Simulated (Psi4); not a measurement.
## Run report: CF$_{3}$Li$_{2}$ (charge −1), interaction calculation (part 1 of 2)

System: CF$_{3}$Li$_{2}$, charge −1.
Method: SCAN/def2-TZVP, RKS (Psi4 1.11).

The geometry comes from this level: GFN2-xTB.

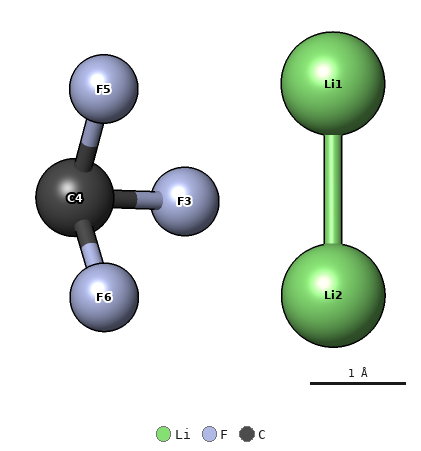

Fig. 1: The input geometry (ball-and-stick view, seen at a tilt; atoms are numbered from 1 in the order of the input). Sticks mark near contacts.

**The input (job.dat)**
```
memory 1600 mb

molecule dimer {
  0 1
  Li     0.779250    -0.531120     1.822160
  Li    -0.811940    -1.712060     0.794770
  --
  -1 1
  F      0.901000    -0.211270    -1.136420
  C      0.000040     0.891290    -1.020410
  F      0.344420     1.364130     0.279940
  F     -1.212770     0.199030    -0.740040
  symmetry c1
  no_reorient
  no_com
}

set {
  basis     def2-TZVP
  reference rks
}

energy('scan', bsse_type='cp')
print_variables()
```

Launched with:
```bash
psi4 -i job.dat -o job.out -n 1
```

**Output**
```
Psi4 1.11 release

  //>>>>>>>>>>>>>>>>>>>>>>>>>>>>>>>>>>>//
  //   ManyBody Setup: N-Body Levels 2 //
  //<<<<<<<<<<<<<<<<<<<<<<<<<<<<<<<<<<<//

    Model chemistry "(auto)" (§A):          3
        Number of 1-body computations:      2 (nocp: 0, cp: 2, vmfc_compute: 0)
        Number of 2-body computations:      1 (nocp: 0, cp: 1, vmfc_compute: 0)

    -----------------------------------------------------------------------
                               Psi4 1.11 release

    h
    h
    h

    -----------------------------------------------------------------------

    Memory:     1.5 GiB
    Threads:    1
                ecpint, einsums, f̶o̶r̶t̶e̶, gauxc, gcp, g̶d̶m̶a̶, geometric, g̶p̶u̶_̶d̶f̶c̶c̶,
                i̶n̶t̶e̶g̶r̶a̶t̶o̶r̶x̶x̶, i̶p̶i̶, libefp, m̶d̶i̶, m̶p̶2̶d̶, m̶r̶c̶c̶, ooo,
                o̶p̶e̶n̶f̶e̶r̶m̶i̶o̶n̶p̶s̶i̶4̶, pcmsolver, p̶s̶i̶4̶f̶o̶c̶k̶c̶i̶, p̶s̶i̶x̶a̶s̶,
                p̶y̶e̶i̶n̶s̶u̶m̶s̶, r̶e̶s̶p̶, s̶i̶m̶i̶n̶t̶, s̶n̶s̶m̶p̶2̶,
                v̶2̶r̶d̶m̶_̶c̶a̶s̶s̶c̶f̶

   => Loading Basis Set <=

    Name: DEF2-TZVP
    Role: ORBITAL
    Keyword: BASIS

         ---------------------------------------------------------
                                   SCF
                              RKS Reference
                        1 Threads,   1525 MiB Core
         ---------------------------------------------------------

  ==> Geometry <==

    Molecular point group: c1
    Full point group: C1

    Geometry (in Bohr), charge = -1, multiplicity = 1:

       Center              X                  Y                   Z               Mass
    ------------   -----------------  -----------------  -----------------  -----------------
      Gh(LI)          1.472569083263    -1.003671339753     3.443383356764     7.016003436600
      Gh(LI)         -1.534344230304    -3.235324510351     1.501897632730     7.016003436600
         F            1.702643239037    -0.399242438526    -2.147522563493    18.998403162730
         C            0.000075589045     1.684293998359    -1.928295435678    12.000000000000
         F            0.650859472130     2.577832099521     0.529009931561    18.998403162730
         F           -2.291803153172     0.376112190750    -1.398472921884    18.998403162730

  Running in c1 symmetry.

  Rotational constants: A =      0.15510  B =      0.12314  C =      0.10891 [cm^-1]
  Rotational constants: A =   4649.68750  B =   3691.63711  C =   3265.06786 [MHz]
  Nuclear repulsion =  118.771036294618639

  Charge       = -1
  Multiplicity = 1
  Electrons    = 34
  Nalpha       = 17
  Nbeta        = 17

  ==> Algorithm <==

  SCF Algorithm Type is DF.
  DIIS enabled.
  MOM disabled.
  Fractional occupation disabled.
  Guess Type is SAD.
  Energy threshold   = 1.00e-06
  Density threshold  = 1.00e-06
  Integral threshold = 1.00e-12

  ==> Primary Basis <==

  Basis Set: DEF2-TZVP
    Blend: DEF2-TZVP
    Number of shells: 60
    Number of basis functions: 152
    Number of Cartesian functions: 172
    Spherical Harmonics?: true
    Max angular momentum: 3

  ==> DFT Potential <==

   => LibXC <=

    Version 7.1.2

   => Composite Functional: SCAN <=

    Deriv               =              1
    GGA                 =           TRUE
    Meta                =           TRUE

    Exchange Hybrid     =          FALSE
    MP2 Hybrid          =          FALSE

   => Exchange Functionals <=

    1.0000   XC_MGGA_X_SCAN

   => Correlation Functionals <=

    1.0000   XC_MGGA_C_SCAN

   => LibXC Density Thresholds  <==

    XC_MGGA_C_SCAN:  1.00E-15
    XC_MGGA_X_SCAN:  1.00E-15

   => Molecular Quadrature <=

    Radial Scheme          =       TREUTLER
    Pruning Scheme         =           NONE
    Nuclear Scheme         =       TREUTLER

    Blocking Scheme        =         OCTREE
    BS radius alpha        =              1
    Pruning alpha          =              1
    Radial Points          =             75
    Spherical Points       =            302
    Total Points           =         130030
    Total Blocks           =           1060
    Max Points             =            256
    Max Functions          =            144
    Weights Tolerance      =       1.00E-15

   => Loading Basis Set <=

    Name: (DEF2-TZVP AUX)
    Role: JKFIT
    Keyword: DF_BASIS_SCF

  ==> Integral Setup <==

  DFHelper Memory: AOs need 0.073 GiB; user supplied 0.159 GiB.
  SCF_SUBTYPE=INCORE selected. In-core MEM_DF algorithm will be used.
  Using in-core AOs.

  ==> MemDFJK: Density-Fitted J/K Matrices <==

    J tasked:                   Yes
    K tasked:                    No
    wK tasked:                   No
    Memory [MiB]:               162
    Algorithm:                 Core
    Schwarz Cutoff:           1E-12
    Mask sparsity (%):       4.6139
    Fitting Condition:        1E-10

   => Auxiliary Basis Set <=

  Basis Set: (DEF2-TZVP AUX)
    Blend: DEF2-UNIVERSAL-JKFIT
    Number of shells: 134
    Number of basis functions: 408
    Number of Cartesian functions: 488
    Spherical Harmonics?: true
    Max angular momentum: 4

  Cached 100.0% of DFT collocation blocks in 0.958 [GiB].

  Minimum eigenvalue in the overlap matrix is 2.7833392529E-03.
  Reciprocal condition number of the overlap matrix is 4.5395473322E-04.
    Using symmetric orthogonalization.

  ==> Pre-Iterations <==

  SCF Guess: Superposition of Atomic Densities via on-the-fly atomic UHF (no occupation information).

   -------------------------
    Irrep   Nso     Nmo
   -------------------------
     A        152     152
   -------------------------
    Total     152     152
   -------------------------

  ==> Iterations <==

                           Total Energy        Delta E     RMS |[F,P]|

   @DF-RKS iter SAD:  -337.07621040656585   -3.37076e+02   0.00000e+00
   @DF-RKS iter   1:  -337.54940741086722   -4.73197e-01   4.01417e-03 DIIS/ADIIS
   @DF-RKS iter   2:  -337.02088038356385    5.28527e-01   7.58996e-03 DIIS/ADIIS
   @DF-RKS iter   3:  -337.66614296331642   -6.45263e-01   1.06959e-03 DIIS/ADIIS
   @DF-RKS iter   4:  -337.67778898244910   -1.16460e-02   5.45893e-04 DIIS/ADIIS
   @DF-RKS iter   5:  -337.68016681360041   -2.37783e-03   7.33622e-05 DIIS
   @DF-RKS iter   6:  -337.68021442100439   -4.76074e-05   1.73477e-05 DIIS
   @DF-RKS iter   7:  -337.68021634807997   -1.92708e-06   6.23715e-06 DIIS
   @DF-RKS iter   8:  -337.68021650317348   -1.55094e-07   4.25356e-06 DIIS
   @DF-RKS iter   9:  -337.68021662974360   -1.26570e-07   2.08292e-07 DIIS
  Energy and wave function converged.

  ==> Post-Iterations <==

   Electrons on quadrature grid:
      Ntotal   =   34.0000414333 ; deviation = 4.143e-05

    Orbital Energies [Eh]
    ---------------------

    Doubly Occupied:

       1A    -24.258323     2A    -24.257816     3A    -24.256362
       4A     -9.947489     5A     -0.970572     6A     -0.899366
       7A     -0.897540     8A     -0.381385     9A     -0.258141
      10A     -0.257072    11A     -0.209143    12A     -0.160292
      13A     -0.159783    14A     -0.120197    15A     -0.118956
      16A     -0.105902    17A      0.039064

    Virtual:

      18A      0.138635    19A      0.151804    20A      0.246074
      21A      0.265827    22A      0.288280    23A      0.290642
      24A      0.293627    25A      0.305029    26A      0.310975
      27A      0.323611    28A      0.338610    29A      0.381994
      30A      0.425441    31A      0.432285    32A      0.473066
      33A      0.489669    34A      0.520360    35A      0.736915
      36A      0.764798    37A      0.765420    38A      0.786422
      39A      0.855187    40A      0.870146    41A      0.915528
      42A      0.939343    43A      0.945843    44A      1.072991
      45A      1.073490    46A      1.085832    47A      1.096891
      48A      1.102964    49A      1.107327    50A      1.182526
      51A      1.199401    52A      1.228822    53A      1.240056
      54A      1.275388    55A      1.287868    56A      1.310986
      57A      1.385488    58A      1.395871    59A      1.473330
      60A      1.574765    61A      1.940078    62A      1.971239
      63A      1.980852    64A      2.076011    65A      2.108175
      66A      2.161362    67A      2.169179    68A      2.241399
      69A      2.242739    70A      2.368800    71A      2.442605
      72A      2.449546    73A      2.554982    74A      2.579380
      75A      2.809104    76A      2.810727    77A      2.816814
      78A      2.862736    79A      3.162403    80A      3.180758
      81A      3.194917    82A      3.268583    83A      3.350702
      84A      3.359365    85A      3.382319    86A      3.398530
      87A      3.440472    88A      3.539968    89A      3.549758
      90A      3.603351    91A      3.860129    92A      3.902490
      93A      3.950688    94A      3.963399    95A      4.003604
      96A      4.010499    97A      4.122568    98A      4.139672
      99A      4.240938   100A      4.913369   101A      4.920165
     102A      5.336885   103A      5.349912   104A      5.356094
     105A      7.202544   106A      7.219089   107A      7.220331
     108A      7.228213   109A      7.229111   110A      7.231050
     111A      7.232887   112A      7.233734   113A      7.238139
     114A      7.285472   115A      7.287906   116A      7.314713
     117A      7.383053   118A      7.387182   119A      7.409397
     120A      7.598413   121A      7.600724   122A      7.605699
     123A      7.627103   124A      7.797710   125A      7.798353
     126A      8.594559   127A      8.595097   128A      8.650817
     129A      8.655085   130A      8.706046   131A      8.706142
     132A      8.944962   133A      8.972692   134A      8.974604
     135A      9.045713   136A      9.099705   137A      9.113715
     138A      9.130171   139A      9.167511   140A      9.181337
     141A      9.225384   142A      9.232634   143A      9.239157
     144A      9.316857   145A      9.418227   146A      9.446509
     147A     22.072877   148A     28.962434   149A     28.969109
     150A     57.117322   151A     57.162233   152A     57.496890

    Final Occupation by Irrep:
              A
    DOCC [    17 ]
    NA   [    17 ]
    NB   [    17 ]

  @DF-RKS Final Energy:  -337.68021662974360

   => Energetics <=

    Nuclear Repulsion Energy =            118.7710362946186393
    One-Electron Energy =                -714.6575318892457744
    Two-Electron Energy =                 295.1131302484815251
    DFT Exchange-Correlation Energy =     -36.9068512835979945
    Empirical Dispersion Energy =           0.0000000000000000
    VV10 Nonlocal Energy =                  0.0000000000000000
    Total Energy =                       -337.6802166297435974

Computation Completed

Properties will be evaluated at   0.000000,   0.000000,   0.000000 [a0]

Properties computed using the SCF density matrix

 Multipole Moments:

 ------------------------------------------------------------------------------------
     Multipole            Electronic (a.u.)      Nuclear  (a.u.)        Total (a.u.)
 ------------------------------------------------------------------------------------

 L = 1.  Multiply by 2.5417464519 to convert [e a0] to [Debye]
 Dipole X            :         -0.5743570            0.5557496           -0.0186075
 Dipole Y            :        -34.3807551           33.0980807           -1.2826745
 Dipole Z            :         40.2117034          -38.7226426            1.4890608
 Magnitude           :                                                    1.9654267

 ------------------------------------------------------------------------------------

	total time  =          7 seconds =       0.12 minutes

    Psi4 run time: 0:00:07.87

    -----------------------------------------------------------------------
                               Psi4 1.11 release

    h
    h
    h

    -----------------------------------------------------------------------
```

Time and hardware: the Psi4 run behind this (6 atoms in its input) needed 23 s of wall time on one thread of Intel Xeon 6975P-C (Granite Rapids). The host was shared, so the time is rough.
